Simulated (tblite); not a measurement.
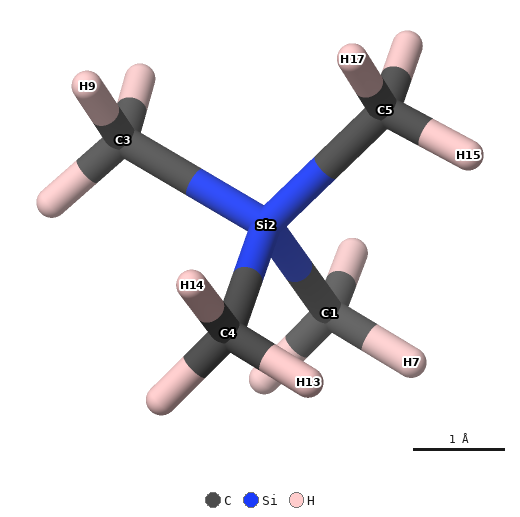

Figure 1. The input geometry (stick view, seen at a tilt; atoms are numbered from 1 in the order of the input). Bond lengths as drawn: C–H 1.09 Å and C–Si 1.91 Å.

**Frequency calculation, with input and output: C$_{4}$H$_{12}$Si**

System: C$_{4}$H$_{12}$Si, SMILES C[Si](C)(C)C.
Method: GFN2-xTB harmonic vibrations, gas phase (tblite 0.8.0).

Input
```
{"job": {"kind": "ir", "xc": "GFN2-xTB", "basis": "xTB"}, "charge": 0, "multiplicity": 1}
C     -0.201944    -1.269819    -1.418754
Si    -0.003580    -0.001821    -0.004717
C     -0.079099     1.771168    -0.708505
C     -1.405650    -0.229238     1.270756
C      1.682294    -0.268581     0.849495
H     -1.148805    -1.145675    -1.935828
H     -0.166777    -2.288500    -1.043844
H      0.588861    -1.165670    -2.155886
H      0.069844     2.511309     0.072350
H     -1.040839     1.974112    -1.170147
H      0.686537     1.933575    -1.461318
H     -2.381782    -0.088406     0.816542
H     -1.389211    -1.223453     1.706998
H     -1.318678     0.486261     2.083066
H      1.764712    -1.271426     1.257352
H      2.504243    -0.129071     0.153722
H      1.825877     0.429294     1.668898
```

The first line tells a small driver script what to run in tblite; the rest is the geometry in Å.

Hardware: 1 CPU thread, shared host.

Launched with:
```bash
OMP_NUM_THREADS=1 python <driver script> task.json out
```

What the program printed
```
mode    cm-1     km/mol
  1      88.6      0.00
  2     109.6      0.00
  3     112.3      0.00
  4     113.6      0.00
  5     155.7      0.00
  6     157.0      0.00
  7     201.5      7.16
  8     201.9      7.16
  9     202.4      7.18
 10     604.5      0.00
 11     728.5     11.15
 12     729.0     11.27
 13     730.1     11.01
 14     777.6      0.00
 15     777.8      0.01
 16     778.4      0.00
 17     803.5      0.00
 18     804.0      0.01
 19     877.0    278.18
 20     877.3    278.33
 21     877.7    278.08
 22    1374.8     14.97
 23    1375.0     14.81
 24    1375.2     14.84
 25    1379.8      0.03
 26    1486.9      0.00
 27    1487.2      0.00
 28    1487.6      0.00
 29    1490.4      0.00
 30    1490.8      0.00
 31    1495.4      0.22
 32    1495.7      0.22
 33    1496.0      0.24
 34    3037.2      3.81
 35    3038.1      1.59
 36    3038.7     18.88
 37    3039.0      6.46
 38    3039.3     20.57
 39    3040.2     25.10
 40    3040.9      5.76
 41    3041.3     10.06
 42    3042.5      4.59
 43    3047.2     93.60
 44    3048.1     93.07
 45    3048.4     90.19
ZPE 386.654  H(298)-E 414.825  G(298)-E 298.703 kJ/mol  S 389.48 J/(mol K)
```

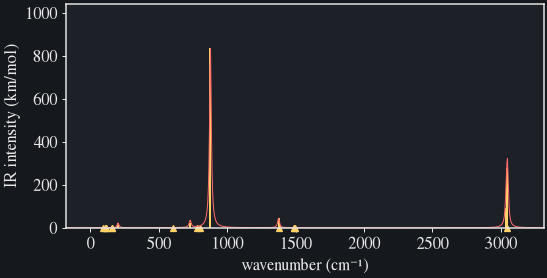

Figure 2. Harmonic infrared spectrum, unscaled: sticks (degenerate modes added up, dark ones marked on the axis) with a Lorentzian envelope of 16 cm⁻¹ full width, scaled to the tallest stick. 45 modes from 89 to 3048 cm⁻¹, none imaginary. The strongest line is at 877 cm⁻¹ (835 km/mol).

Summary

```tsv
quantity	value
outcome	converged
total energy	−445.9123 eV
zero-point energy	92.4120 kcal/mol
wall time	0.84 s
peak memory	0.19 GiB
```

Hardware: one thread of Arm Neoverse N1. The machine was shared with other jobs.
